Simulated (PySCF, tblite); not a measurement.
# C3H8Ge2O3S: geometry, infrared bands and NMR shifts

What infrared bands and NMR shifts should C3H8Ge2O3S (`O=S(=O)(O)[C@@H]1C=[C]1[GeH2][GeH3]`) show?

Computed with tblite 0.8.0 and PySCF 2.14.0, with density-fitted response routines of our own, on a single molecule in the gas phase. Atoms are numbered from 0 throughout.

**1. Starting geometry**

17 atoms, charge 0, multiplicity 1; geometry from: force field or distance geometry start.

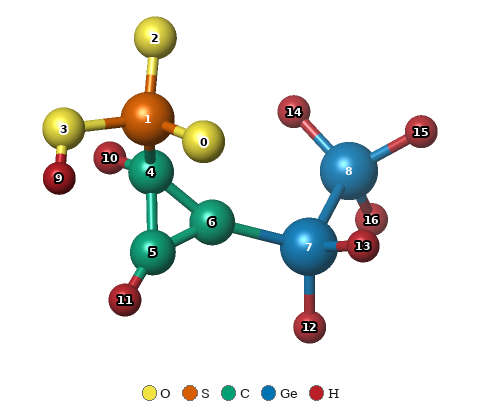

As it starts; oxygen yellow, sulfur orange, carbon teal, germanium blue, hydrogen red, atoms numbered.

**2. Geometry optimisation with GFN2-xTB**

The job: settings as JSON, then the geometry in Å.

```
{"job": {"kind": "relax", "xc": "GFN2-xTB", "basis": "xTB"}, "charge": 0, "multiplicity": 1}
O     -2.330100    -0.228200     1.973700
S     -2.482600     0.387100     0.612400
O     -2.688100     1.879300     0.757100
O     -3.924100    -0.201700    -0.058000
C     -1.153000    -0.007100    -0.468800
C     -0.851100    -1.473200    -0.469000
C      0.098500    -0.630000     0.001500
Ge     1.883000    -0.605900     0.770100
Ge     3.083400     1.368700     0.339000
H     -3.962300    -1.196600     0.025900
H     -1.223900     0.416800    -1.505000
H     -1.188800    -2.487100    -0.692400
H      2.725100    -1.788900     0.195800
H      1.766400    -0.880300     2.278600
H      2.353300     2.417300    -0.532200
H      3.431400     2.033100     1.721400
H      4.455700     1.008700    -0.310400
```

Run with:

```console
> OMP_NUM_THREADS=1 python probes_run.py task.json out
```

The driver reads the jobs from task.json and runs them one after another.

Log:

```text
step      E/eV     max force
  0    -807.21763    6.376
  1    -807.85852    2.301
  2    -807.98493    1.409
  3    -808.08196    0.885
  4    -808.13739    0.640
  5    -808.17612    0.543
  6    -808.21135    0.619
  7    -808.22991    0.524
  8    -808.24392    0.313
  9    -808.25630    0.305
 10    -808.26703    0.252
 11    -808.27547    0.266
 12    -808.28447    0.253
 13    -808.29173    0.203
 14    -808.29736    0.167
 15    -808.30097    0.136
 16    -808.30365    0.127
 17    -808.30628    0.129
 18    -808.30921    0.129
 19    -808.31229    0.152
 20    -808.31537    0.164
 21    -808.31849    0.162
 22    -808.32217    0.168
 23    -808.32732    0.220
 24    -808.33467    0.321
 25    -808.34376    0.356
 26    -808.35417    0.333
 27    -808.36317    0.470
 28    -808.37478    0.291
 29    -808.38395    0.272
 30    -808.39943    0.415
 31    -808.40669    0.284
 32    -808.42157    0.884
 33    -808.43570    0.399
 34    -808.44860    0.253
 35    -808.46062    0.753
 36    -808.46877    0.320
 37    -808.47778    0.242
 38    -808.49474    0.487
 39    -808.50741    0.251
 40    -808.51760    0.560
 41    -808.53226    0.401
 42    -808.53903    0.278
 43    -808.54721    0.158
 44    -808.55086    0.150
 45    -808.55421    0.121
 46    -808.55587    0.081
 47    -808.55687    0.076
 48    -808.55771    0.088
 49    -808.55880    0.094
 50    -808.55985    0.075
 51    -808.56061    0.056
 52    -808.56113    0.055
 53    -808.56169    0.080
 54    -808.56251    0.085
 55    -808.56365    0.097
 56    -808.56495    0.093
 57    -808.56638    0.102
 58    -808.56823    0.104
 59    -808.57097    0.119
 60    -808.57475    0.156
 61    -808.57854    0.190
 62    -808.58217    0.152
 63    -808.58467    0.397
 64    -808.59020    0.228
 65    -808.59710    0.150
 66    -808.60457    0.189
 67    -808.60948    0.330
 68    -808.61396    0.189
 69    -808.61964    0.285
 70    -808.62959    0.288
 71    -808.63985    0.289
 72    -808.65090    0.243
 73    -808.62643    1.055
 74    -808.66011    0.356
 75    -808.66562    0.197
 76    -808.68060    0.368
 77    -808.69140    0.594
 78    -808.70573    0.265
 79    -808.71373    0.277
 80    -808.72250    0.256
 81    -808.73108    0.310
 82    -808.74247    0.339
 83    -808.75290    0.441
 84    -808.76079    0.298
 85    -808.76594    0.254
 86    -808.77309    0.254
 87    -808.77689    0.233
 88    -808.78183    0.142
 89    -808.78465    0.088
 90    -808.78633    0.087
 91    -808.78757    0.086
 92    -808.78944    0.098
 93    -808.79239    0.124
 94    -808.79509    0.326
 95    -808.79894    0.185
 96    -808.80211    0.121
 97    -808.80484    0.092
 98    -808.80615    0.113
 99    -808.80912    0.123
100    -808.81121    0.158
101    -808.81320    0.164
102    -808.81485    0.118
103    -808.81648    0.113
104    -808.81770    0.098
105    -808.81870    0.086
106    -808.81970    0.090
107    -808.82091    0.150
108    -808.82242    0.097
109    -808.82446    0.125
110    -808.82701    0.176
111    -808.83061    0.181
112    -808.83470    0.147
113    -808.83750    0.162
114    -808.83944    0.141
115    -808.84095    0.134
116    -808.84369    0.168
117    -808.84663    0.177
118    -808.85014    0.127
119    -808.85304    0.114
120    -808.85575    0.160
121    -808.85853    0.156
122    -808.86237    0.150
123    -808.86692    0.115
124    -808.87062    0.130
125    -808.87299    0.126
126    -808.87507    0.103
127    -808.87626    0.078
128    -808.87737    0.081
129    -808.87867    0.103
130    -808.87991    0.107
131    -808.88105    0.067
132    -808.88194    0.081
133    -808.88267    0.082
134    -808.88358    0.105
135    -808.88484    0.114
136    -808.88648    0.120
137    -808.88810    0.091
138    -808.88922    0.072
139    -808.89003    0.110
140    -808.89090    0.131
141    -808.89215    0.069
142    -808.89344    0.141
143    -808.89449    0.066
144    -808.89499    0.093
145    -808.89530    0.036
146    -808.89555    0.029
147    -808.89582    0.039
148    -808.89606    0.043
149    -808.89649    0.048
150    -808.89720    0.055
151    -808.89834    0.080
152    -808.90004    0.124
153    -808.90114    0.305
154    -808.90408    0.186
155    -808.90712    0.109
156    -808.91159    0.284
157    -808.91235    0.089
158    -808.91429    0.162
159    -808.91519    0.192
160    -808.91660    0.130
161    -808.92005    0.151
162    -808.92501    0.123
163    -808.92838    0.196
164    -808.92040    0.640
165    -808.93128    0.208
166    -808.93180    0.129
167    -808.93252    0.047
168    -808.93309    0.101
169    -808.93339    0.044
170    -808.93361    0.039
171    -808.93381    0.039
172    -808.93409    0.067
173    -808.93436    0.053
174    -808.93465    0.043
175    -808.93486    0.036
176    -808.93499    0.030
177    -808.93509    0.025
178    -808.93517    0.019
179    -808.93522    0.022
180    -808.93526    0.024
181    -808.93530    0.026
182    -808.93537    0.026
183    -808.93547    0.025
184    -808.93556    0.021
185    -808.93563    0.019
186    -808.93567    0.017
187    -808.93571    0.016
188    -808.93575    0.015
189    -808.93579    0.019
190    -808.93584    0.018
191    -808.93589    0.024
192    -808.93596    0.036
193    -808.93609    0.049
194    -808.93628    0.058
195    -808.93652    0.052
196    -808.93672    0.031
197    -808.93683    0.021
198    -808.93689    0.017
199    -808.93696    0.016
200    -808.93703    0.019
201    -808.93709    0.018
202    -808.93714    0.014
203    -808.93718    0.012
204    -808.93721    0.012
205    -808.93724    0.014
206    -808.93728    0.019
207    -808.93734    0.020
208    -808.93738    0.016
209    -808.93742    0.011
210    -808.93745    0.012
211    -808.93747    0.015
212    -808.93750    0.017
213    -808.93754    0.018
214    -808.93757    0.014
215    -808.93758    0.016
216    -808.93760    0.011
217    -808.93761    0.010
```

Hardware: 1 thread of Intel Xeon Platinum 8488C, shared host.

The steps of the relaxation: (not every step is listed)

| step | energy from step 0 (eV) | largest force (eV/Å) |
| --- | --- | --- |
| 0 | 0.0000 | 6.3756 |
| 1 | -0.6409 | 2.3014 |
| 2 | -0.7673 | 1.4094 |
| 3 | -0.8643 | 0.8845 |
| 4 | -0.9198 | 0.6404 |
| 5 | -0.9585 | 0.5432 |
| 6 | -0.9937 | 0.6189 |
| 7 | -1.0123 | 0.5236 |
| 8 | -1.0263 | 0.3131 |
| 28 | -1.1572 | 0.2915 |
| 48 | -1.3401 | 0.0881 |
| 68 | -1.3963 | 0.1892 |
| 88 | -1.5642 | 0.1416 |
| 108 | -1.6048 | 0.0975 |
| 128 | -1.6597 | 0.0810 |
| 148 | -1.6784 | 0.0426 |
| 168 | -1.7155 | 0.1012 |
| 188 | -1.7181 | 0.0153 |
| 208 | -1.7197 | 0.0162 |
| 212 | -1.7199 | 0.0166 |
| 213 | -1.7199 | 0.0180 |
| 214 | -1.7199 | 0.0141 |
| 215 | -1.7200 | 0.0157 |
| 216 | -1.7200 | 0.0114 |
| 217 | -1.7200 | 0.0099 |

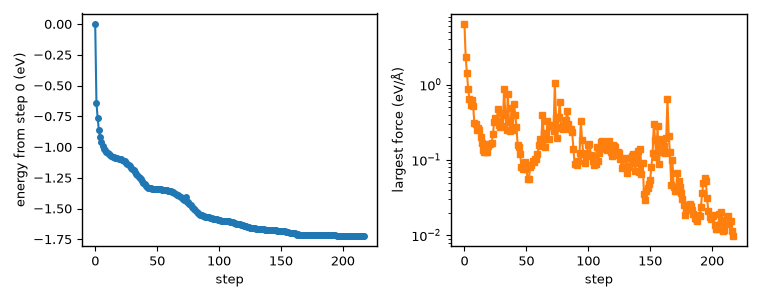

Energy and force, step by step.

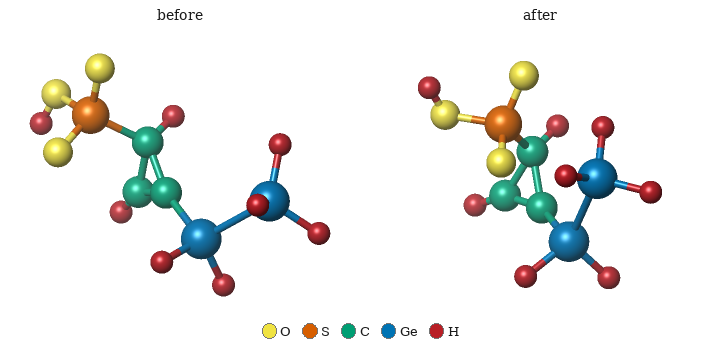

The geometry before (left) and after (right).

Distances of close pairs at the start and the end, largest changes first:

| bond | before (Å) | after (Å) | change (Å) |
| --- | --- | --- | --- |
| Ge8–H15 | 1.573 | 1.487 | -0.086 |
| S1–O2 | 1.513 | 1.431 | -0.082 |
| S1–O3 | 1.695 | 1.621 | -0.074 |
| O0–S1 | 1.502 | 1.445 | -0.057 |
| Ge8–H14 | 1.546 | 1.491 | -0.056 |
| C5–C6 | 1.354 | 1.306 | -0.048 |
| C4–H10 | 1.122 | 1.079 | -0.043 |
| O3–H9 | 0.999 | 0.959 | -0.040 |

The next job starts from the end point, and lists it.

**3. Vibrational analysis with GFN2-xTB**

The job: settings as JSON, then the geometry in Å.

```
{"job": {"kind": "ir", "xc": "GFN2-xTB", "basis": "xTB"}, "charge": 0, "multiplicity": 1}
O     -0.526292     0.404178     1.467717
S     -1.397463     0.634297     0.338066
O     -1.571509     1.993014    -0.074992
O     -2.858151     0.059553     0.743755
C     -0.908293    -0.463746    -0.970657
C     -1.004734    -1.896814    -0.652738
C      0.180089    -1.378181    -0.469816
Ge     1.747457    -0.979351     0.591425
Ge     1.916292     1.376313     0.841609
H     -3.404909     0.742067     1.138262
H     -0.961376    -0.011733    -1.948839
H     -1.689550    -2.707876    -0.635663
H      2.866984    -1.695833    -0.158358
H      1.527040    -1.837732     1.809421
H      1.063611     2.113444    -0.134077
H      1.674971     1.845741     2.231678
H      3.338836     1.814688     0.522758
```

Log:

```text
mode    cm-1     km/mol
  1      29.6      0.30
  2      59.0      5.43
  3      78.1     12.21
  4      84.1     73.56
  5     124.5     17.99
  6     160.7     23.39
  7     191.6      1.29
  8     220.1      2.06
  9     236.0      1.78
 10     263.1      5.98
 11     328.9     23.43
 12     338.0      9.31
 13     379.6     30.07
 14     422.5     74.02
 15     432.3     15.23
 16     442.5    117.55
 17     468.1     32.61
 18     491.9     29.95
 19     496.2     72.39
 20     615.2    407.41
 21     638.2    271.12
 22     652.7    105.70
 23     699.0    239.14
 24     758.9    364.27
 25     765.3    266.75
 26     839.4    122.85
 27     855.0    144.34
 28     859.5    107.69
 29     887.0    122.50
 30     898.9      7.62
 31     918.0      9.85
 32     950.8     31.87
 33    1080.2    251.41
 34    1118.6    115.82
 35    1148.1     11.63
 36    1237.8    496.65
 37    1788.3      3.70
 38    1817.2    468.71
 39    1844.9    331.06
 40    1952.0    439.39
 41    2042.9    287.50
 42    2104.9    395.96
 43    3039.2     18.27
 44    3240.2      0.13
 45    3590.5     62.18
```

Which atoms move in the most intense modes:

| cm⁻¹ | km/mol | atoms |
| --- | --- | --- |
| 615 | 407.4 | H13 70 % |
| 759 | 364.3 | H14 22 %, H15 22 %, H12 18 %, H13 17 % |
| 1238 | 496.6 | O2 45 %, S1 43 %, O0 10 % |
| 1817 | 468.7 | H12 90 % |
| 1845 | 331.1 | H16 94 % |
| 1952 | 439.4 | H13 92 % |
| 2043 | 287.5 | H14 65 %, H15 30 % |
| 2105 | 396.0 | H15 66 %, H14 32 % |

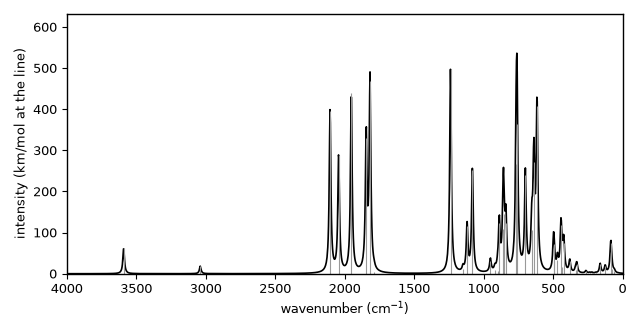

The infrared spectrum from these modes, unscaled. Lines are broadened to a width of 14 cm⁻¹ (Lorentzian).

**4. NMR shieldings: PBE0/pcSseg-1**

Same as in step 3 but for these lines:

```diff
@@ -1,2 +1,2 @@
-{"job": {"kind": "ir", "xc": "GFN2-xTB", "basis": "xTB"}, "charge": 0, "multiplicity": 1}
+{"job": {"kind": "nmr", "xc": "PBE0", "basis": "pcSseg-1"}, "charge": 0, "multiplicity": 1}
 O     -0.526292     0.404178     1.467717
```

Level: GIAO PBE0/pcSseg-1 NMR shielding, non-relativistic, gas phase.

Log:

```text
coarse grid: 72008 points
cycle   1  E = -4894.9829483352  dE =  9.736e-01  |g| = 1.673e+00  |ddm| = 4.309e+00
cycle   2  E = -4894.4775363305  dE =  5.054e-01  |g| = 2.325e+00  |ddm| = 2.735e+00
cycle   3  E = -4895.2743502338  dE = -7.968e-01  |g| = 4.369e-01  |ddm| = 2.057e+00
cycle   4  E = -4895.3057574484  dE = -3.141e-02  |g| = 1.247e-01  |ddm| = 4.047e-01
cycle   5  E = -4895.3078776859  dE = -2.120e-03  |g| = 4.183e-02  |ddm| = 1.078e-01
cycle   6  E = -4895.3081927687  dE = -3.151e-04  |g| = 1.029e-02  |ddm| = 3.729e-02
cycle   7  E = -4895.3082109886  dE = -1.822e-05  |g| = 4.115e-03  |ddm| = 9.839e-03
cycle   8  E = -4895.3082144461  dE = -3.457e-06  |g| = 1.061e-03  |ddm| = 3.763e-03
final grid: 148048 points
cycle   9  E = -4895.3081526946  dE =  4.259e-07  |g| = 1.860e-03  |ddm| = 3.540e-03
cycle  10  E = -4895.3081505333  dE =  2.161e-06  |g| = 3.618e-03  |ddm| = 4.484e-03
cycle  11  E = -4895.3081534628  dE = -2.930e-06  |g| = 2.642e-04  |ddm| = 2.940e-03
cycle  12  E = -4895.3081534756  dE = -1.280e-08  |g| = 3.537e-05  |ddm| = 2.078e-04
cycle  13  E = -4895.3081534758  dE = -2.274e-10  |g| = 1.319e-05  |ddm| = 3.875e-05
converged SCF energy = -4895.3081534758

GIAO shielding tensors (ppm)
atom      isotropic    diamagn.    paramagn.     s11        s22        s33       span
  0 O       87.532     405.967    -318.435     23.828     44.393    194.374    170.546
  1 S      158.045    1051.727    -893.682     27.012    161.169    285.954    258.942
  2 O      110.042     400.330    -290.288     57.880    101.358    170.887    113.007
  3 O      136.893     390.893    -254.000     34.242     92.076    284.362    250.120
  4 C      146.145     253.784    -107.638     94.173     95.205    249.057    154.885
  5 C       64.193     260.526    -196.333    -88.603    113.420    167.763    256.367
  6 C       59.326     259.455    -200.128    -88.909     82.654    184.233    273.143
  7 Ge    1568.367    2753.426   -1185.059   1465.596   1600.109   1639.396    173.800
  8 Ge    1654.792    2755.467   -1100.675   1638.545   1643.105   1682.725     44.180
  9 H       27.364      28.689      -1.325     21.478     22.790     37.825     16.347
 10 H       28.664      31.806      -3.143     23.760     25.627     36.603     12.843
 11 H       24.387      34.120      -9.733     20.286     24.064     28.811      8.525
 12 H       27.068      27.644      -0.576     19.899     21.748     39.558     19.659
 13 H       26.992      28.151      -1.159     20.304     21.945     38.727     18.423
 14 H       27.658      30.214      -2.556     19.246     25.273     38.454     19.208
 15 H       27.956      29.384      -1.428     20.773     23.405     39.691     18.918
 16 H       28.159      28.610      -0.451     20.760     22.155     41.561     20.801
```

Wall time 80 s (1 thread of Intel Xeon Platinum 8488C, shared host); peak memory 1.2 GiB.

The references, computed at this level on geometries of the same kind, shield at (ppm): 1H TMS 31.72, 13C TMS 186.9, 17O H2O 336.1, 33S CS2 504, 73Ge GeMe4 1331. Their shielding less the atom's gives the shift. The references are single molecules in the gas phase, so shifts against H2O, NH3, PH3, H3PO4 or CFCl3 are not on the usual liquid scales and can be off by tens of ppm. Atoms listed in one row are averaged.

| atoms | environment | σ (ppm) | δ (ppm) |
| --- | --- | --- | --- |
| C6 | fully substituted alkene carbon | 59.3 | 127.6 |
| C5 | alkene CH | 64.2 | 122.7 |
| C4 | three-membered-ring carbon | 146.1 | 40.8 |
| H11 | hydrogen on an alkene CH | 24.39 | 7.33 |
| H13 | hydrogen on a germanium bonded to C, Ge | 26.99 | 4.72 |
| H12 | hydrogen on a germanium bonded to C, Ge | 27.07 | 4.65 |
| H9 | hydrogen on an oxygen bonded to S | 27.36 | 4.35 |
| H14, H15, H16 | hydrogen on a germanium bonded to Ge | 27.92 | 3.79 |
| H10 | hydrogen on a three-membered-ring carbon | 28.66 | 3.05 |
| O0 | S=O oxygen | 87.5 | 248.5 |
| O2 | S=O oxygen | 110.0 | 226.0 |
| O3 | oxygen bonded to S, H | 136.9 | 199.2 |
| S1 | sulfonyl sulfur | 158 | 346 |
| Ge7 | germanium bonded to C, Ge, 2 H | 1568 | -237 |
| Ge8 | germanium bonded to Ge, 3 H | 1655 | -324 |

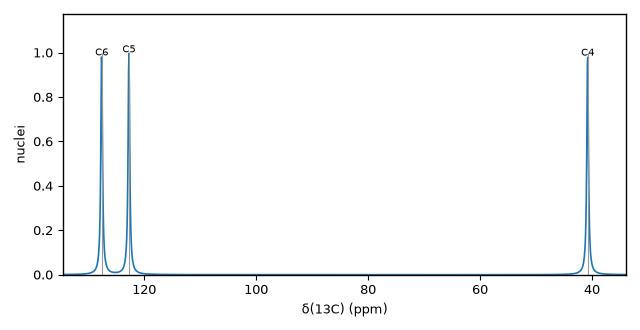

13C lines at the computed shifts, without couplings. Lines are broadened to a width of 0.35 ppm (Lorentzian).

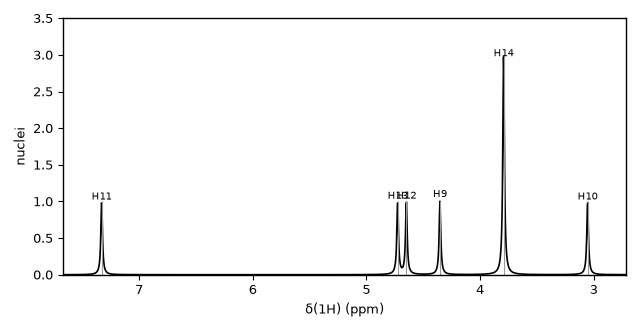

1H lines at the computed shifts, without couplings. Lines are broadened to a width of 0.02 ppm (Lorentzian).

The run also stored atomic charges by several schemes (e):

| atoms | Mulliken | IAO | Hirshfeld | ESP fit |
| --- | --- | --- | --- | --- |
| O0 | -0.55 | -0.86 | -0.26 | -0.45 |
| S1 | 1.24 | 2.11 | 0.55 | 0.97 |
| O2 | -0.52 | -0.87 | -0.31 | -0.50 |
| O3 | -0.46 | -0.73 | -0.22 | -0.59 |
| C4 | -0.34 | -0.35 | -0.07 | -0.20 |
| C5 | -0.05 | -0.12 | -0.03 | -0.15 |
| C6 | -0.20 | -0.20 | -0.08 | -0.07 |
| Ge7 | 0.30 | 0.39 | 0.25 | 0.20 |
| Ge8 | -0.01 | 0.25 | 0.19 | 0.20 |

Hirshfeld charges:

O0 -0.26; S1 0.55; O2 -0.31; O3 -0.22; C4 -0.07; C5 -0.03; C6 -0.08; Ge7 0.25; Ge8 0.19; H9 0.19; H10 0.05; H11 0.09; H12 -0.08; H13 -0.06; H14 -0.07; H15 -0.06; H16 -0.09

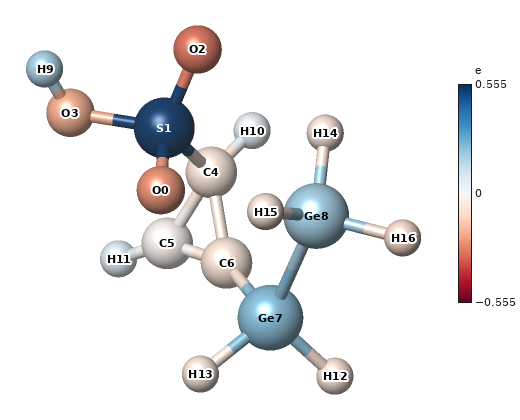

Hirshfeld charges, as colours on the atoms.

Mayer bond orders: O0–S1 1.64, S1–O2 1.76, S1–O3 0.96, S1–C4 0.88, C4–C5 0.94, C5–C6 1.66, C6–Ge7 0.74, Ge7–Ge8 0.90, C6–C4 0.86.

Ring of atoms C4, C5, C6: NICS(0) -33.6, NICS(1) -10.2, NICS(1)zz -20.3 ppm (means of both faces).

In rings of three or four atoms NICS is ruled by the nearby σ bonds, so it says little on aromaticity.

Orbitals, density, ELF and potential are computed afterwards from the orbital file.

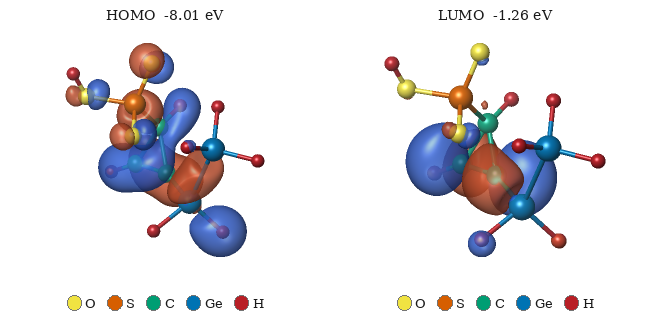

Frontier orbitals at PBE0/pcSseg-1; each surface holds 70 % of the orbital's density, blue and red mark the sign.

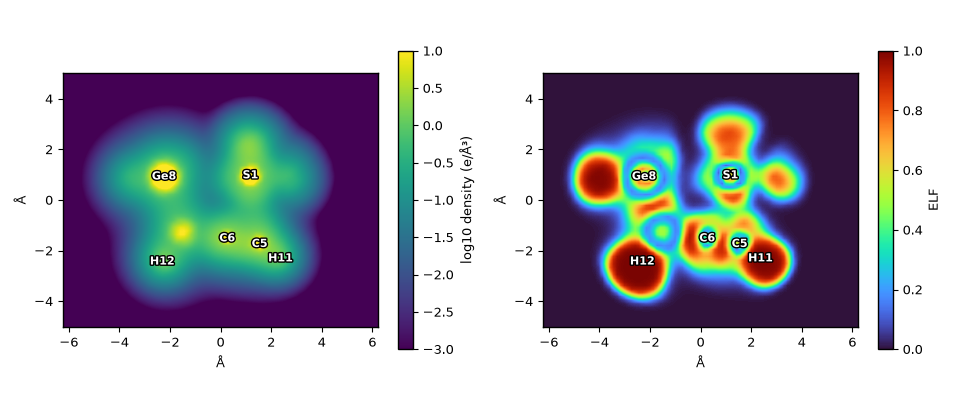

Density (left) and ELF (right) in a plane through or near 6 of the atoms.

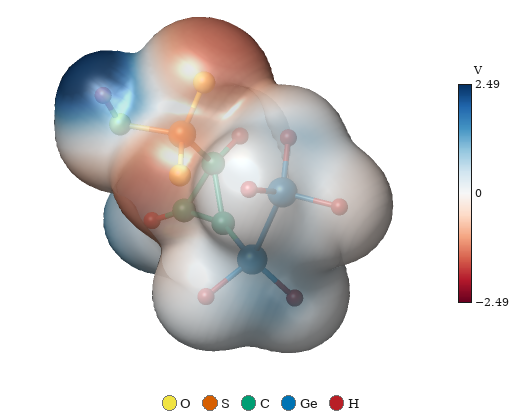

The potential that a unit positive charge feels on the 0.002 e/bohr³ surface, from -1.36 V near O2 to 2.49 V near H9.

**5. Outcome**

| quantity | value |
| --- | --- |
| strongest single infrared mode (GFN2-xTB) | 1238 cm⁻¹, 497 km/mol |
| zero-point energy (GFN2-xTB) | 59.5 kcal/mol |
| 13C shifts against TMS (PBE0/pcSseg-1) | 127.6, 122.7, 40.8 ppm |
| 1H shifts against TMS (PBE0/pcSseg-1, means over atoms taken as alike) | 7.33, 4.72, 4.65, 4.35, 3.79, 3.05 ppm |
| 17O shifts against H2O (PBE0/pcSseg-1) | 248.5, 226.0, 199.2 ppm |
| 33S shifts against CS2 (PBE0/pcSseg-1) | 346 ppm |
| 73Ge shifts against GeMe4 (PBE0/pcSseg-1) | -237, -324 ppm |
| surface potential, least and greatest | -1.36 V and 2.49 V |

In words: Over 217 steps the energy fell by 1.720 eV; of the close pairs, Ge8–H15 changed most, 1.573 to 1.487 Å. No mode is imaginary among the 45: a minimum at this level. The strongest single mode, at 1238 cm⁻¹, moves mainly O2 and S1. Unscaled tight-binding wavenumbers are off by several per cent, some by more. Its intensities can rank the bands wrongly. H11 (hydrogen on an alkene CH) lies farthest downfield among hydrogen, at 7.33 ppm; attached to an sp2 carbon and in the plane of the double bond. At PBE0/pcSseg-1: The largest span, 273 ppm, is at C6, where the paramagnetic term is -200 ppm. By nearest atom (PBE0/pcSseg-1), the HOMO sits on C5, C6 about 21 % each; H12 11 % and the LUMO on C5, C6 about 33 % each; H11 10 %. Spin-orbit coupling is left out, which matters for shieldings and couplings at and beside the heavy atoms.
